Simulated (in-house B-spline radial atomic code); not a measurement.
The U¹³⁺ ion; electrons: [Xe] 4f13 5d10 6s2 (4f5/2: 6, 4f7/2: 7). Computed with an in-house B-spline radial code: Dirac-Hartree-Fock, average of configuration, Fermi nucleus, basis-set limit.

Wanted: the large and small radial components of the 4f5/2 spinor.

The spinor has κ = 3: the large component has l = 3 and 0 radial nodes, the small one has l = 2. The small component carries 0.25 % of the norm; ⟨r⟩ = 0.347 bohr and the eigenvalue is −646.8 eV.

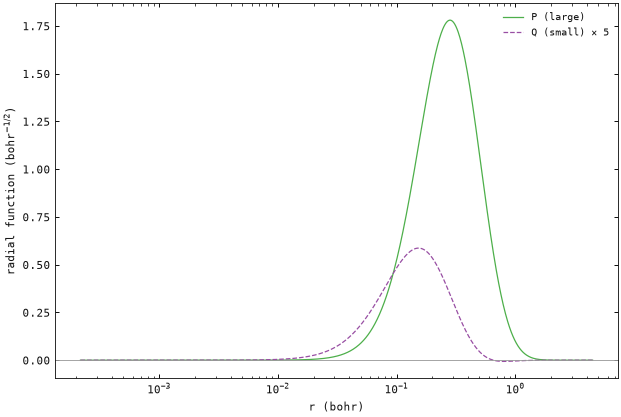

Run time: the run behind this took 1 s (wall time) on one thread (processor not recorded).
